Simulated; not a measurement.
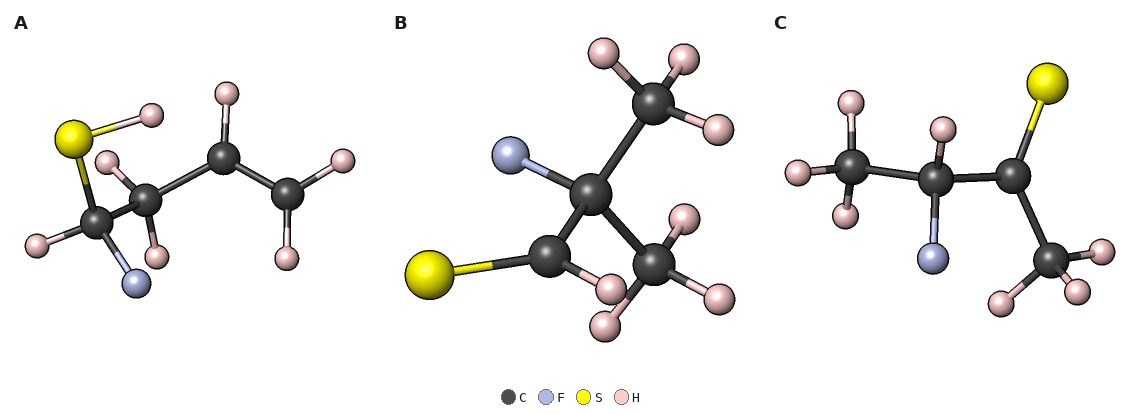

Figure made from data computed with an electronic-structure code.

```xyz
13
charge 0, multiplicity 1
C    -0.0216   -1.8113    0.0089
C     0.7685   -0.5528   -0.0015
S     2.2506   -0.4160   -0.6345
C     0.0978    0.6602    0.5946
C    -0.4554    1.5765   -0.4766
F    -0.9479    0.2681    1.4231
H    -1.0139   -1.6416   -0.4217
H     0.4966   -2.5999   -0.5309
H    -0.1995   -2.1210    1.0439
H     0.8193    1.1928    1.2197
H    -0.9709    2.4142   -0.0048
H     0.3597    1.9554   -1.0925
H    -1.1627    1.0405   -1.1128
```

Which picture belongs to the input above?

C. The file holds C4H7FS, `CC(=S)[C@@H](C)F`.

Cost: 3 timed runs behind this needed 6.5 to 50 s of wall time each, on 2 threads of AMD EPYC 7R13, plus one NVIDIA H100 GPU for one of the runs. Shared hosts and GPUs; development build.
